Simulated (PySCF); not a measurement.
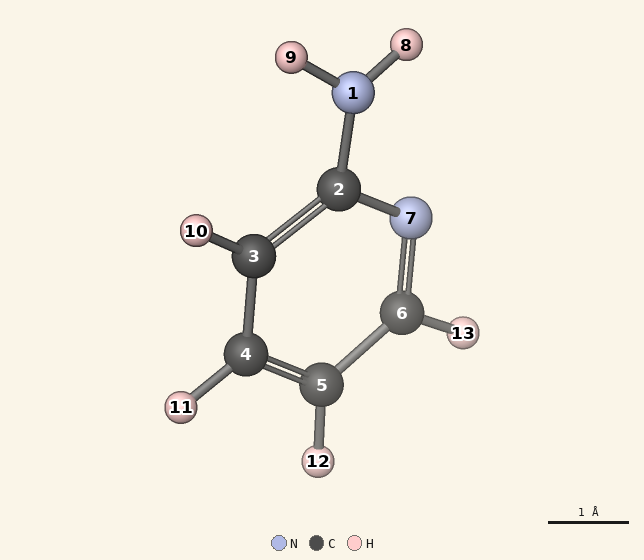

Orthographic view. Atoms fade into the background with distance from the viewer. Computed geometry: PBE0-D3(BJ)/def2-SVP optimisation. No frequency run is at hand to confirm it as a minimum.

Give the geometry as a Z-matrix, atoms in numerical order, with these reference atoms: 2 to 1; 3 to 2, 1; 4 to 3, 2, 1; 5 to 4, 3, 2; 6 to 5, 4, 3; 7 to 6, 5, 4; 8 to 1, 2, 7; 9 to 1, 8, 2; 10 to 3, 4, 5; 11 to 4, 3, 10; 12 to 5, 6, 7; 13 to 6, 7, 2.

```
N  
C    1   1.367
C    2   1.412   1   121.4
C    3   1.385   2   118.4   1  -178.1
C    4   1.398   3   119.6   2     0.2
C    5   1.391   4   117.3   3    -0.2
N    6   1.329   5   124.1   4    -0.1
H    1   1.011   2   115.4   7    13.7
H    1   1.009   8   117.0   2  -147.9
H    3   1.092   4   121.2   5  -179.5
H    4   1.093   3   119.8  10     0.4
H    5   1.091   6   121.0   7   179.8
H    6   1.097   7   115.8   2  -179.9
```

The PBE0-D3(BJ)/def2-SVP geometry optimisation behind this (13 atoms in its input) took 30 s of wall time on one thread (processor not recorded).
